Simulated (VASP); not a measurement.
# A VASP study of SrSnP (PBEsol + D3(BJ)): structure first, properties next, part 2 of 5

Wanted: the relaxed cell of SrSnP and its properties. The start is a computed cell from the Materials Project.

VASP 6.6.1; PBEsol with D3(BJ); plane waves and PAW (Sr_sv, Sn_d, P).

Still holding for the runs below: The k-mesh is coarse for a metal.

So far. Step 2 (Full relaxation (PBEsol + D3(BJ))): It ends with a largest force of 0.010 eV/Å and a pressure of 0.00 GPa. The relaxed cell has a = 4.260, c = 8.793 Å (conventional setting).

### 3. Second relaxation

The basis stayed that of the start cell while the cell moved. A rerun from the cell reached resets it; the error of the finite cutoff stays. The mesh changes with the cell too.

Contents of INCAR:

```
SYSTEM = SrSnP
PREC = Accurate
ENCUT = 400
EDIFF = 1E-06
NELM = 100
ISMEAR = 0
SIGMA = 0.05
LREAL = .FALSE.
ALGO = Normal
GGA = PS
IVDW = 12
NBANDS = 35
LORBIT = 11
LWAVE = .FALSE.
LCHARG = .FALSE.
KPAR = 4
IBRION = 2
NSW = 60
ISIF = 3
EDIFFG = -0.01
```

Contents of POSCAR:

```
SrSnP
1.0
    4.2604852163      0.0000000000      0.0000000000
    0.0000000000      4.2604852163      0.0000000000
    0.0000000000      0.0000000000      8.7933148427
Sr Sn P
2 2 2
Direct
    0.0000000000      0.5000000000      0.6674024593
    0.5000000000      0.0000000000      0.3325975407
    0.5000000000      0.0000000000      0.9481727234
    0.0000000000      0.5000000000      0.0518272766
    0.0000000000      0.5000000000      0.3294752491
    0.5000000000      0.0000000000      0.6705247509
```

Contents of KPOINTS:

```
Automatic mesh
0
Gamma
5 5 3
0 0 0
```

Potentials, in the order of the species: Sr_sv, Sn_d and P (PBE family, release 64).

Launch:

```console
> mpirun -np 4 vasp_std
```

Log:

```text
[banner, memory and clock lines left out]
running    4 mpi-ranks, on    1 nodes
 distrk:  each k-point on    1 cores,    4 groups
 distr:  one band on    1 cores,    1 groups

 POSCAR found type information on POSCAR SrSnP
 POSCAR found :  3 types and       6 ions
 [... a notice as in an earlier step ...]

 LDA part: xc-table for (Slater+PW92), standard interpolation
 POSCAR, INCAR and KPOINTS ok, starting setup
 FFT: planning ... GRIDC
 FFT: planning ... GRID_SOFT
 FFT: planning ... GRID
 WAVECAR not read
 entering main loop
       N       E                     dE             d eps       ncg     rms          rms(c)
DAV:   1     0.512205683172E+03    0.51221E+03   -0.24138E+04   851   0.163E+03
DAV:   2     0.445245454199E+02   -0.46768E+03   -0.45785E+03   872   0.446E+02
DAV:   3    -0.259881631725E+02   -0.70513E+02   -0.68877E+02  1198   0.164E+02
DAV:   4    -0.297006509337E+02   -0.37125E+01   -0.36938E+01  1160   0.365E+01
DAV:   5    -0.298797520656E+02   -0.17910E+00   -0.17875E+00  1472   0.641E+00    0.299E+01
DAV:   6    -0.282244076364E+02    0.16553E+01   -0.48988E+00  1183   0.110E+01    0.182E+01
DAV:   7    -0.282718494484E+02   -0.47442E-01   -0.20086E+00  1000   0.552E+00    0.318E+00
DAV:   8    -0.282202782480E+02    0.51571E-01   -0.58816E-01  1100   0.327E+00    0.127E+00
DAV:   9    -0.282193953822E+02    0.88287E-03   -0.87403E-02   986   0.117E+00    0.326E-01
DAV:  10    -0.282191743510E+02    0.22103E-03   -0.77391E-03  1309   0.446E-01    0.172E-01
DAV:  11    -0.282192778941E+02   -0.10354E-03   -0.12541E-03  1037   0.169E-01    0.636E-02
DAV:  12    -0.282192711480E+02    0.67461E-05   -0.22900E-04  1317   0.784E-02    0.379E-02
DAV:  13    -0.282192761725E+02   -0.50245E-05   -0.52112E-05   909   0.296E-02    0.101E-02
DAV:  14    -0.282192744621E+02    0.17104E-05   -0.86088E-06   840   0.165E-02    0.318E-03
DAV:  15    -0.282192746561E+02   -0.19393E-06   -0.24081E-06   704   0.650E-03
   1 F= -.30347875E+02 E0= -.30346939E+02  d E =-.303479E+02
 curvature:   0.00 expect dE= 0.000E+00 dE for cont linesearch  0.000E+00
 trial: gam= 0.00000 g(F)=  0.637E-03 g(S)=  0.181E-02 ort = 0.000E+00 (trialstep = 0.100E+01)
 search vector abs. value=  0.245E-02
 bond charge predicted
       N       E                     dE             d eps       ncg     rms          rms(c)
DAV:   1    -0.282218669241E+02   -0.25925E-02   -0.31375E-01   981   0.442E+00    0.664E-01
DAV:   2    -0.282155609479E+02    0.63060E-02   -0.21308E-02  1122   0.141E+00    0.304E-01
DAV:   3    -0.282128389805E+02    0.27220E-02   -0.51882E-03  1122   0.670E-01    0.128E-01
DAV:   4    -0.282127598104E+02    0.79170E-04   -0.10409E-03  1216   0.181E-01    0.125E-01
DAV:   5    -0.282127594420E+02    0.36844E-06   -0.90165E-05  1325   0.623E-02    0.360E-02
DAV:   6    -0.282127562774E+02    0.31646E-05   -0.40948E-05  1448   0.402E-02    0.172E-02
DAV:   7    -0.282127562829E+02   -0.55452E-08   -0.62163E-06  1013   0.184E-02
   2 F= -.30349204E+02 E0= -.30348272E+02  d E =-.132922E-02
[... from here on, the cycles between the ionic steps are left out ...]
   3 F= -.30349220E+02 E0= -.30348288E+02  d E =-.134503E-02
   4 F= -.30350190E+02 E0= -.30349258E+02  d E =-.969298E-03
   5 F= -.30350374E+02 E0= -.30349442E+02  d E =-.115339E-02
   6 F= -.30350846E+02 E0= -.30349915E+02  d E =-.472765E-03
   7 F= -.30351313E+02 E0= -.30350381E+02  d E =-.939735E-03
   8 F= -.30351508E+02 E0= -.30350575E+02  d E =-.194199E-03
   9 F= -.30351515E+02 E0= -.30350583E+02  d E =-.202020E-03
  10 F= -.30351561E+02 E0= -.30350629E+02  d E =-.459449E-04
 trial-energy change:   -0.000046  1 .order   -0.000048   -0.000056   -0.000040
 step:   2.8430(harm=  2.8430)  dis= 0.00264  next Energy=   -30.351615 (dE=-0.992E-04)
 bond charge predicted
       N       E                     dE             d eps       ncg     rms          rms(c)
DAV:   1    -0.282115609934E+02    0.17407E-02   -0.34172E-02   956   0.134E+00    0.168E-01
DAV:   2    -0.282112212141E+02    0.33978E-03   -0.20962E-03  1095   0.400E-01    0.712E-02
DAV:   3    -0.282110877508E+02    0.13346E-03   -0.31495E-04  1141   0.157E-01    0.343E-02
DAV:   4    -0.282110799990E+02    0.77518E-05   -0.49666E-05  1370   0.382E-02    0.304E-02
DAV:   5    -0.282110817055E+02   -0.17065E-05   -0.65691E-06  1242   0.135E-02    0.967E-03
DAV:   6    -0.282110827946E+02   -0.10891E-05   -0.15910E-06   603   0.859E-03    0.148E-03
DAV:   7    -0.282110829652E+02   -0.17057E-06   -0.61803E-07   462   0.635E-03
  11 F= -.30351582E+02 E0= -.30350650E+02  d E =-.668458E-04
 curvature:  -1.80 expect dE=-0.657E-04 dE for cont linesearch -0.121E-04
 trial: gam= 0.00000 g(F)=  0.502E-05 g(S)=  0.315E-04 ort =-0.243E-04 (trialstep = 0.121E+01)
 search vector abs. value=  0.365E-04
 reached required accuracy - stopping structural energy minimisation
```

Elapsed: 46 s, on 4 MPI ranks of Intel Xeon 6975P-C (Granite Rapids), shared host; peak memory 0.97 GiB.

OUTCAR, selected parts (step 3):

```text
  LATTYP: Found a simple tetragonal cell.
 ALAT       =     4.2604852163
 C/A-ratio  =     2.0639233318

 Found     12 irreducible k-points:

   dimension x,y,z NGX =    28 NGY =   28 NGZ =   60
   dimension x,y,z NGXF=    56 NGYF=   56 NGZF=  120

   ENCUT  =  400.0 eV  29.40 Ry    5.42 a.u.   6.95  6.95 14.34*2*pi/ulx,y,z

   NELECT =      58.0000    total number of electrons

 Edisp (eV)   -2.13826

 E-fermi :   5.2005

 k-point     1 :       0.0000    0.0000    0.0000
  band No.  band energies     occupation
    ...
     26       3.6008      2.00000
     27       4.6185      2.00000
     28       4.6185      2.00000
     29       5.0421      1.99999
     30       5.0421      1.99999
     31       6.0074      0.00000
     32       7.0634      0.00000
     33       7.8554      0.00000
     34       8.7083      0.00000
     35       8.9659      0.00000

 k-point     2 :       0.2000    0.0000    0.0000
  band No.  band energies     occupation
    ...
     25       3.4310      2.00000
     26       3.7521      2.00000
     27       3.7573      2.00000
     28       4.1460      2.00000
     29       5.0007      2.00000
     30       5.3470      0.00003
     31       7.0440      0.00000
     32       7.7370      0.00000
     33       7.8288      0.00000
     34       8.5931      0.00000
    ...

 Edisp (eV)   -2.14050

  Total       0.02988     0.02988     0.04619     0.00000     0.00000     0.00000
  in kB       0.30159     0.30159     0.46613     0.00000     0.00000     0.00000
  external pressure =        0.36 kB  Pullay stress =        0.00 kB

  energy-cutoff  :      400.00
  volume of cell :      158.76
      direct lattice vectors                 reciprocal lattice vectors
     4.260700870  0.000000000 -0.000000000     0.234703170  0.000000000 -0.000000000
     0.000000000  4.260700870  0.000000000     0.000000000  0.234703170  0.000000000
     0.000000000  0.000000000  8.745204251     0.000000000  0.000000000  0.114348387

 POSITION                                       TOTAL-FORCE (eV/Angst)
 -----------------------------------------------------------------------------------
      4.26070      2.13035      5.85541         0.000000      0.000000      0.003135
      2.13035      0.00000      2.88980        -0.000000      0.000000     -0.003135
      2.13035      0.00000      8.27993        -0.000000     -0.000000     -0.005825
      4.26070      2.13035      0.46528         0.000000      0.000000      0.005825
      0.00000      2.13035      2.90365        -0.000000      0.000000     -0.002876
      2.13035      0.00000      5.84156         0.000000      0.000000      0.002876
 -----------------------------------------------------------------------------------
    total drift:                                0.000000     -0.000000     -0.000000

  FREE ENERGIE OF THE ION-ELECTRON SYSTEM (eV)
  ---------------------------------------------------
  free  energy   TOTEN  =       -30.3515822623 eV

  energy  without entropy=      -30.3497178902  energy(sigma->0) =      -30.35065008

 total charge
# of ion       s       p       d       tot
------------------------------------------
    1        2.015   5.752   0.255   8.022
    2        2.015   5.752   0.255   8.022
    3        1.202   1.104   9.990  12.295
    4        1.202   1.104   9.990  12.295
    5        1.041   1.497   0.000   2.538
    6        1.041   1.497   0.000   2.538
--------------------------------------------------
tot          8.515  16.706  20.490  45.710

[... 4 parts as in an earlier step ...]

[... 7 further parts left out ...]
```

CONTCAR:

```
SrSnP
   1.00000000000000
     4.2607008704992975    0.0000000000000000   -0.0000000000000000
     0.0000000000000000    4.2607008704992975    0.0000000000000000
     0.0000000000000000    0.0000000000000000    8.7452042507282144
  Sr              Sn              P
     2     2     2
Direct
     1.0000000000000000    0.5000000000000000    0.6695562481820940
     0.5000000000000000    0.0000000000000000    0.3304437518179060
     0.5000000000000000    0.0000000000000000    0.9467962549102782
     1.0000000000000000    0.5000000000000000    0.0532037450897220
     0.0000000000000000    0.5000000000000000    0.3320272186431543
     0.5000000000000000    0.0000000000000000    0.6679727813568459
```

Relaxation path:

| step | energy less that of the first step (eV) | largest force (eV/Å) | pressure (GPa) | volume (Å³) |
| --- | --- | --- | --- | --- |
| 1 | 0.0000 | 0.0702 | -0.15 | 159.61 |
| 2 | -0.0013 | 0.1015 | 0.06 | 159.05 |
| 3 | -0.0013 | 0.1071 | 0.10 | 158.95 |
| 4 | -0.0023 | 0.0401 | 0.06 | 158.90 |
| 5 | -0.0025 | 0.0610 | 0.03 | 158.87 |
| 6 | -0.0030 | 0.0516 | -0.01 | 158.95 |
| 7 | -0.0034 | 0.0270 | -0.09 | 159.17 |
| 8 | -0.0036 | 0.0247 | 0.00 | 158.95 |
| 9 | -0.0036 | 0.0175 | -0.01 | 158.98 |
| 10 | -0.0037 | 0.0116 | 0.00 | 158.92 |
| 11 | -0.0037 | 0.0058 | 0.04 | 158.76 |

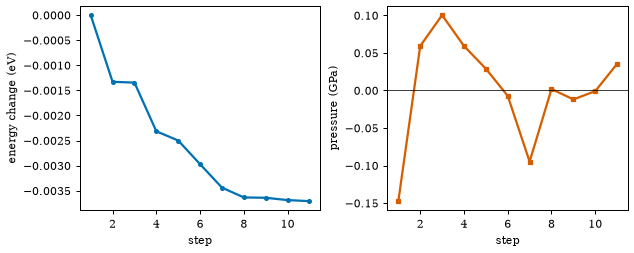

Energy and pressure along the relaxation.

```csv
"conventional cell, symmetrised",before,after,change
a (Å),4.260,4.261,+0.0 %
b (Å),4.260,4.261,+0.0 %
c (Å),8.793,8.745,-0.5 %
volume (Å³/atom),26.60,26.46,-0.5 %
```

The atoms that moved most (Å, as changes of fractional coordinates times the final cell):

| atom | dx | dy | dz | length |
| --- | --- | --- | --- | --- |
| P5 | 0.000 | 0.000 | 0.022 | 0.022 |
| P6 | 0.000 | 0.000 | -0.022 | 0.022 |
| Sr2 | 0.000 | 0.000 | -0.019 | 0.019 |
| Sr1 | 0.000 | 0.000 | 0.019 | 0.019 |
| Sn3 | 0.000 | 0.000 | -0.012 | 0.012 |
| Sn4 | 0.000 | 0.000 | 0.012 | 0.012 |

The relaxed structure:

```cif
data_structure
_symmetry_space_group_name_H-M 'P 1'
_symmetry_Int_Tables_number 1
_cell_length_a 4.2607
_cell_length_b 4.2607
_cell_length_c 8.7452
_cell_angle_alpha 90.000
_cell_angle_beta 90.000
_cell_angle_gamma 90.000
_cell_volume 158.76
loop_
_atom_site_label
_atom_site_type_symbol
_atom_site_fract_x
_atom_site_fract_y
_atom_site_fract_z
_atom_site_occupancy
Sr1 Sr 0.00000 0.50000 0.66956 1
Sr2 Sr 0.50000 0.00000 0.33044 1
Sn3 Sn 0.50000 0.00000 0.94680 1
Sn4 Sn 0.00000 0.50000 0.05320 1
P5 P 0.00000 0.50000 0.33203 1
P6 P 0.50000 0.00000 0.66797 1
```

This step gave:

```yaml
free_energy_toten: -30.35 eV
energy_at_zero_smearing: -30.35 eV
fermi_energy: 5.200 eV
pressure: 0.03564 GPa
scf_cycles_over_all_ionic_steps: 74
```

It ends with a largest force of 0.006 eV/Å and a pressure of 0.04 GPa.

### 4. Density, ELF and potential (PBEsol + D3(BJ))

The relaxed cell gets a fresh self-consistent run, on a basis set for its own volume, to fix the density and to check the remaining stress.

INCAR, as its differences from that of step 3:

```diff
@@ -14,7 +14,5 @@
 LWAVE = .FALSE.
-LCHARG = .FALSE.
-KPAR = 4
-IBRION = 2
-NSW = 60
-ISIF = 3
-EDIFFG = -0.01
+LCHARG = .TRUE.
+ISIF = 2
+LELF = .TRUE.
+LVHAR = .TRUE.
```

Contents of POSCAR:

```
SrSnP
1.0
    4.2607008705      0.0000000000      0.0000000000
    0.0000000000      4.2607008705      0.0000000000
    0.0000000000      0.0000000000      8.7452042507
Sr Sn P
2 2 2
Direct
    0.0000000000      0.5000000000      0.6695562482
    0.5000000000      0.0000000000      0.3304437518
    0.5000000000      0.0000000000      0.9467962549
    0.0000000000      0.5000000000      0.0532037451
    0.0000000000      0.5000000000      0.3320272186
    0.5000000000      0.0000000000      0.6679727814
```

KPOINTS is that of step 3.

Launch:

```console
> mpirun -np 4 vasp_std
```

Log:

```text
[banner, memory and clock lines left out]
running    4 mpi-ranks, on    1 nodes
 distrk:  each k-point on    4 cores,    1 groups
 distr:  one band on    1 cores,    4 groups

 POSCAR found type information on POSCAR SrSnP
 POSCAR found :  3 types and       6 ions
 [... a notice as in an earlier step ...]

 LDA part: xc-table for (Slater+PW92), standard interpolation
|                                                                             |
|           W    W    AA    RRRRR   N    N  II  N    N   GGGG   !!!           |
|           W    W   A  A   R    R  NN   N  II  NN   N  G    G  !!!           |
|           W    W  A    A  R    R  N N  N  II  N N  N  G       !!!           |
|           W WW W  AAAAAA  RRRRR   N  N N  II  N  N N  G  GGG   !            |
|           WW  WW  A    A  R   R   N   NN  II  N   NN  G    G                |
|           W    W  A    A  R    R  N    N  II  N    N   GGGG   !!!           |
|                                                                             |
|     The number of bands has been changed from the values supplied in        |
|     The orbitals not found in the WAVECAR file will be initialized with     |
|     random numbers, which is usually adequate. For correlated               |
|     calculations, however, you should redo the groundstate calculation.     |
|     I found NBANDS = 35. Now, NBANDS = 36.                                  |
|                                                                             |

 POSCAR, INCAR and KPOINTS ok, starting setup
 FFT: planning ... GRIDC
 FFT: planning ... GRID_SOFT
 FFT: planning ... GRID
 WAVECAR not read
 entering main loop
       N       E                     dE             d eps       ncg     rms          rms(c)
DAV:   1     0.525544202855E+03    0.52554E+03   -0.24056E+04   880   0.160E+03
DAV:   2     0.414749474810E+02   -0.48407E+03   -0.47248E+03   888   0.443E+02
DAV:   3    -0.263053444793E+02   -0.67780E+02   -0.66264E+02  1220   0.160E+02
DAV:   4    -0.296937537547E+02   -0.33884E+01   -0.33731E+01  1200   0.344E+01
DAV:   5    -0.298647571166E+02   -0.17100E+00   -0.17068E+00  1504   0.621E+00    0.301E+01
DAV:   6    -0.282167156754E+02    0.16480E+01   -0.47600E+00  1240   0.108E+01    0.183E+01
DAV:   7    -0.282555467526E+02   -0.38831E-01   -0.18539E+00   992   0.530E+00    0.336E+00
DAV:   8    -0.282098760631E+02    0.45671E-01   -0.44792E-01  1152   0.290E+00    0.117E+00
DAV:   9    -0.282105975874E+02   -0.72152E-03   -0.58582E-02   968   0.950E-01    0.300E-01
DAV:  10    -0.282107405732E+02   -0.14299E-03   -0.51220E-03  1292   0.357E-01    0.152E-01
DAV:  11    -0.282107907925E+02   -0.50219E-04   -0.49232E-04  1168   0.111E-01    0.620E-02
DAV:  12    -0.282108033812E+02   -0.12589E-04   -0.74867E-05  1324   0.429E-02    0.306E-02
DAV:  13    -0.282108053993E+02   -0.20181E-05   -0.18728E-05   936   0.199E-02    0.674E-03
DAV:  14    -0.282108051791E+02    0.22019E-06   -0.29241E-06   732   0.937E-03
   1 F= -.30351304E+02 E0= -.30350372E+02  d E =-.186437E-02
```

It took 6.6 s on 4 MPI ranks; peak memory 0.62 GiB; 24 s of CPU time.

OUTCAR, selected parts (step 4):

```text
  LATTYP: Found a simple tetragonal cell.
 ALAT       =     4.2607008705
 C/A-ratio  =     2.0525271584

 Found     12 irreducible k-points:

   k-points           NKPTS =     12   k-points in BZ     NKDIM =     12   number of bands    NBANDS=     36

   ENCUT  =  400.0 eV  29.40 Ry    5.42 a.u.   6.95  6.95 14.26*2*pi/ulx,y,z

   NELECT =      58.0000    total number of electrons

 E-fermi :   5.2004

 k-point     1 :       0.0000    0.0000    0.0000
  band No.  band energies     occupation
    ...
     26       3.6007      2.00000
     27       4.6185      2.00000
     28       4.6185      2.00000
     29       5.0421      1.99999
     30       5.0421      1.99999
     31       6.0074      0.00000
     32       7.0633      0.00000
     33       7.8554      0.00000
     34       8.7082      0.00000
     35       8.9658      0.00000
    ...

 k-point     2 :       0.2000    0.0000    0.0000
  band No.  band energies     occupation
    ...
     25       3.4309      2.00000
     26       3.7521      2.00000
     27       3.7572      2.00000
     28       4.1460      2.00000
     29       5.0007      2.00000
     30       5.3469      0.00003
     31       7.0440      0.00000
     32       7.7370      0.00000
     33       7.8287      0.00000
     34       8.5931      0.00000
    ...

 Edisp (eV)   -2.14050

  Total       0.03191     0.03191     0.04618     0.00000     0.00000     0.00000
  in kB       0.32202     0.32202     0.46608     0.00000     0.00000     0.00000
  external pressure =        0.37 kB  Pullay stress =        0.00 kB

  energy-cutoff  :      400.00
  volume of cell :      158.76
      direct lattice vectors                 reciprocal lattice vectors
     4.260700871  0.000000000  0.000000000     0.234703170  0.000000000  0.000000000
     0.000000000  4.260700871  0.000000000     0.000000000  0.234703170  0.000000000
     0.000000000  0.000000000  8.745204251     0.000000000  0.000000000  0.114348387

 POSITION                                       TOTAL-FORCE (eV/Angst)
 -----------------------------------------------------------------------------------
      0.00000      2.13035      5.85541        -0.000000      0.000000      0.002298
      2.13035      0.00000      2.88980        -0.000000     -0.000000     -0.002298
      2.13035      0.00000      8.27993         0.000000     -0.000000     -0.005269
      0.00000      2.13035      0.46528        -0.000000     -0.000000      0.005269
      0.00000      2.13035      2.90365        -0.000000      0.000000     -0.002528
      2.13035      0.00000      5.84156         0.000000      0.000000      0.002528
 -----------------------------------------------------------------------------------
    total drift:                                0.000000      0.000000     -0.000000

  FREE ENERGIE OF THE ION-ELECTRON SYSTEM (eV)
  ---------------------------------------------------
  free  energy   TOTEN  =       -30.3513044762 eV

  energy  without entropy=      -30.3494401040  energy(sigma->0) =      -30.35037229

[... 5 parts as in an earlier step ...]

[... 6 further parts left out ...]
```

This step gave:

```
SCF cycles : 14
bands      : 36
pressure   : 0.03700 GPa
```

Valence electrons inside each PAW sphere by angular momentum. Sphere charges, by row:

```
atom  s (e)  p (e)  d (e)  tot (e)
 Sr1  2.015  5.752  0.255    8.022
 Sr2  2.015  5.752  0.255    8.022
 Sn3  1.202  1.104   9.99    12.29
 Sn4  1.202  1.104   9.99    12.29
  P5  1.041  1.497      0    2.538
  P6  1.041  1.497      0    2.538
```

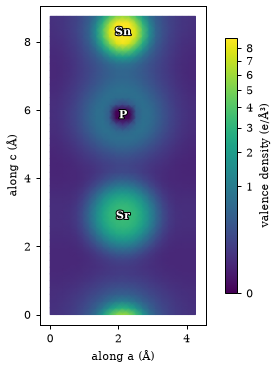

Valence density in the ac plane at fractional y = 0.000, with atoms of Sr and Sn and P within 0.2 Å of it. It is the smooth field of the valence electrons, not physical close to the nuclei. The colour scale is stretched toward low values.

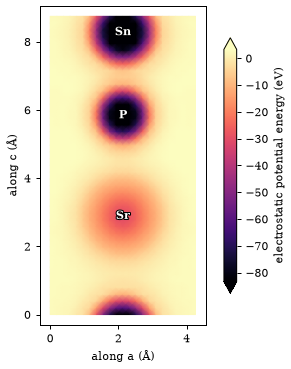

Electrostatic potential energy in the ac plane at fractional y = 0.000, with atoms of Sr and Sn and P within 0.2 Å of it. With pseudopotentials it is smooth inside the atoms' cores, unlike the true potential.

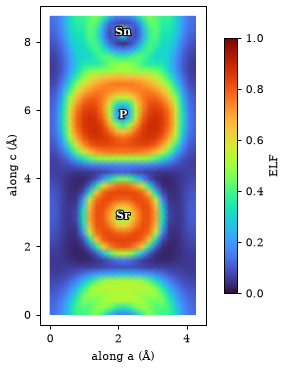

ELF in the ac plane at fractional y = 0.000, with atoms of Sr and Sn and P within 0.2 Å of it. It is the smooth field of the valence electrons, not physical close to the nuclei.

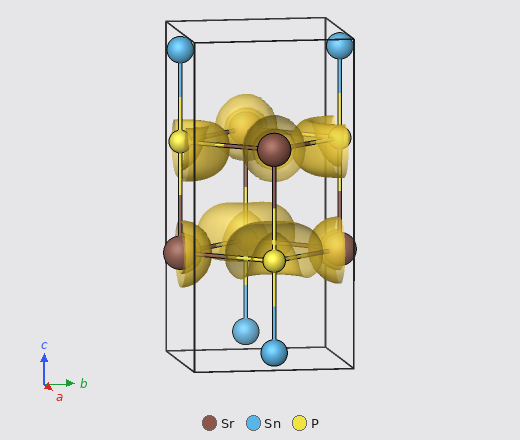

Surface of ELF = 0.8.

In this run the pressure is 0.04 GPa, small enough to go on.

(Part 2 of 5 ends here.)

[Lines on the potential files, build, host, timing and source positions are cut from VASP's logs without a mark.]

[Logs are printed without paths, hosts, clocks, repeated set-up lines and the standing remarks that a program may print on its own settings, such as how far it seeks lower states.]

[Hosts, paths, dates, database ids (printed as entryN), source tags and the programs' standing remarks are cut or masked in the printed files.]

[A measured line is paired with the nearest computed mode of its activity, which favours agreement.]

[In band tables of VASP the shares of atoms and orbitals are scaled to a sum of 1 inside the atoms' spheres.]
